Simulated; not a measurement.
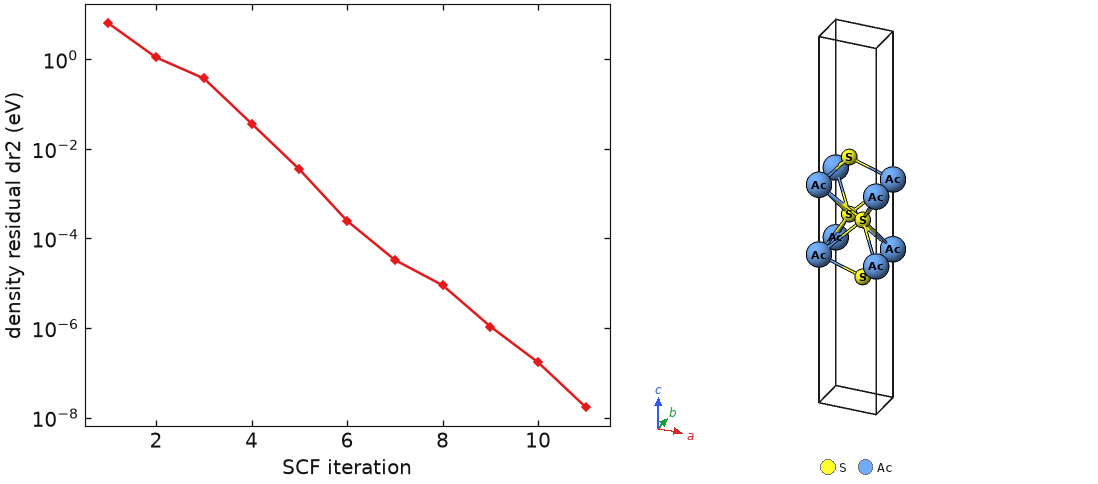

Beside the plot: the structure.

The plot shows the SCF iterations of a calculation: density residual dr2.

AcS₂ (slab, 6 atoms in the cell), run with an electronic-structure code.

```
crystal:
  lattice:
    - [4.5684803711, 0.0, 0.0]
    - [-2.2842401855, 3.9564200581, 0.0]
    - [0.0, 0.0, 22.1493651864]
  atoms:
    - { symbol: S, position: [0.6666666667, 0.3333333333, 0.3495455207] }
    - { symbol: Ac, position: [0.0, 0.0, 0.4046973274] }
    - { symbol: S, position: [0.3333333333, 0.6666666667, 0.494681113] }
    - { symbol: S, position: [0.6666666667, 0.3333333333, 0.5053189201] }
    - { symbol: Ac, position: [0.0, 0.0, 0.5953026594] }
    - { symbol: S, position: [0.3333333333, 0.6666666667, 0.6504544594] }
basis:
  ecutwfc: 600
  ecutrho_ratio: 5
kpoints:
  mp_grid: { grid: [9, 9, 1] }
hamiltonian:
  xc: pbe
  dispersion: d3bj
scf:
  occupations: { method: fixed }
  max_iter: 60
output:
  forces: true
  eigenvalues: true
efield:
  axis: 3
  dipole_correction: true
  ramp_width: 0.04
```

Command:
```bash
dft run input.yaml --threads 2 --pin off --max-ram 5632MiB --backend cpu --events-out ev --progress --plain --runs-dir out
```

Was self-consistency reached?

The run converged; it took 11 iterations. The residual falls at every step. From the first spectrum the program read the system as an insulator and chose the Resta preconditioner.

What is the residual at the start and at the end?

It starts near 6 and ends near 2 × 10⁻⁸ eV.

Is anything amiss with this input?

The input holds an odd setting (fixed occupations whatever the gap). The SCF closed, but its energy differs from that of a run with usual settings by more than 1 meV per atom.

Timing: of two timed runs behind this (inputs of 6 atoms), the shorter took 26 s of wall time and the longer 2.3 min, on 2 threads of Arm Neoverse V1. Of these: PBE+D3(BJ) single point, 2.3 min. The hosts were shared with other jobs. The program was a development build.
